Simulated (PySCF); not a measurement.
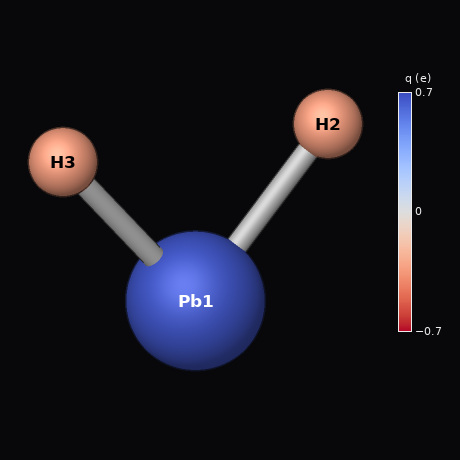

Atoms are coloured by their atomic polar tensor charges. The geometry was computed by an optimisation with PBE0/x2c-TZVP (spin-free X2C). Level of theory: RKS-based PBE0, Pb x2c-TZVPall, H x2c-TZVPall; spin-free X2C-1e, Gaussian nucleus; density fitting (PySCF 2.14.0).

List the atomic polar tensor charges.

```tsv
atom	value (e)
Pb1	0.66
H2	−0.33
H3	−0.33
```

The PySCF run behind this (3 atoms in its input) took 18 s of wall time on 4 threads (processor not recorded).
